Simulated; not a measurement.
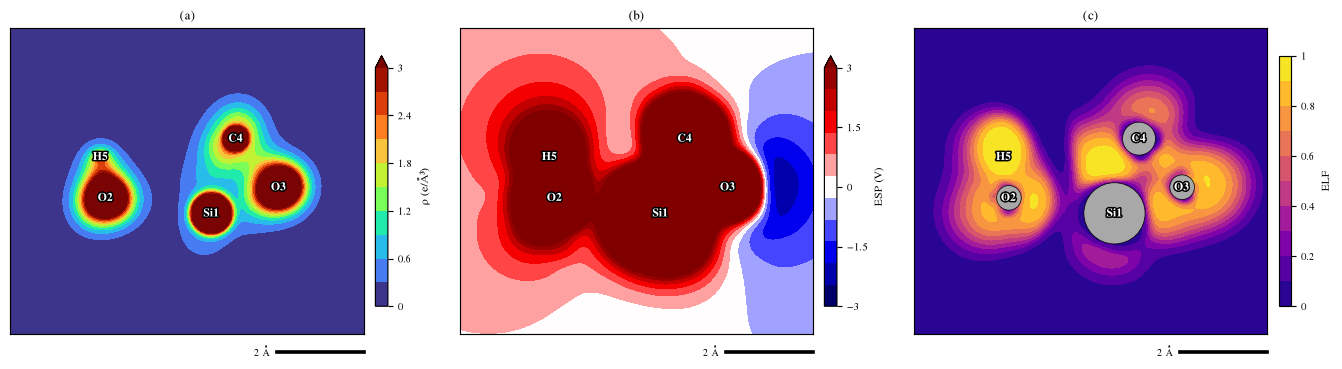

Figure 1: CH3ClOSi···H2O. (a) electron density; (b) molecular electrostatic potential; (c) electron localisation function on the plane of atoms O3, Si1 and C4. Grey discs cover the atomic cores in the ELF map.

The product side of a reaction path; geometry: PBE0-D4/def2-TZVP.

All numbers below come from an electronic-structure code, RKS PBE0-D4/def2-TZVPP.

```tsv
atom	x (Å)	y (Å)	z (Å)
Si	-0.5537	0.6353	0.0857
O	1.6141	0.0846	1.0672
O	-1.9364	0.1740	-0.7009
C	-0.9742	-0.9544	-0.6383
H	1.8537	-0.7616	0.6772
H	-0.7782	1.1000	1.4583
Cl	0.4907	2.0435	-0.9923
H	2.2442	0.7254	0.7211
H	-1.3469	-1.7960	-0.0553
H	-0.6133	-1.2508	-1.6228
```

**Read the bonding off the picture.**

- The section cuts through Si, O, C and H sites.
- Si1···O2 (2.44 Å): the density falls to about 0.2 e/Å³ on the way; the ELF is about 0.25 at the midpoint.
- C–O (1.48 Å): the density is about 1.7 e/Å³ at the midpoint, with its minimum of 1.5 e/Å³ about 0.6 Å from C; the ELF peaks at about 0.80 between the atoms; a shared but strongly polarised pair.
- Si–O (1.66 Å): the density is about 1.2 e/Å³ at the midpoint; the ELF peaks at about 0.85 between the atoms, as expected for a polar covalent bond.
- C–Si (1.80 Å): ρ is about 0.96 e/Å³ halfway; the ELF peaks at about 0.85 between the atoms (a shared electron pair).
- O–H (0.96 Å): the density is about 3.8 e/Å³ at the midpoint; the ELF climbs to about 1 towards the hydrogen, as it does in any bond to H (an ordinary covalent bond to hydrogen).
- The ELF also peaks beside O3, away from the bonds: lone-pair regions.
- Outside the dense part of the complex the potential is most negative (−2.2 V) near O3.

Timing: the PBE0-D4/def2-TZVPP run behind this (10 atoms in its input) took 3 s (wall time) on 4 threads of Arm Neoverse V1. Launch command: `dft run in.yaml --threads 4 --pin off --events-out ev --progress --plain --max-ram 9574MiB`. The host was shared, and the program was a development build.
